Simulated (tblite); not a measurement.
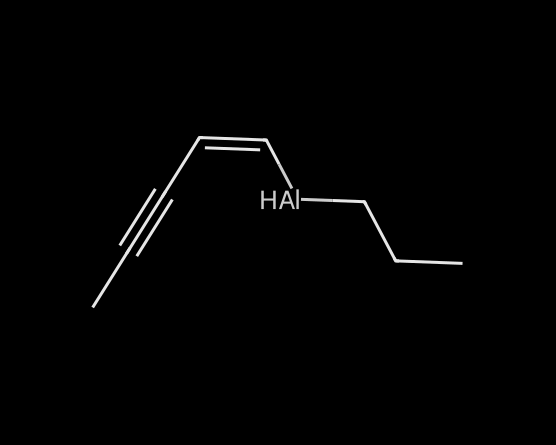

(Drawn from a calculation with tblite.)

2D structure.

> Write the SMILES.

CC#C/C=[CH]\[AlH][CH2]CC

> Give the formula, hydrogens included.

C8H13Al.

> An optimisation with GFN2-xTB gave a structure of which point group?

C1. Other conformers may differ.

Time and hardware: the GFN2-xTB harmonic vibrations run behind this (22 atoms in its input) needed 1.1 s of wall time on one thread of Arm Neoverse V1, with a peak memory of 0.18 GiB. The host was shared, so the time is rough.
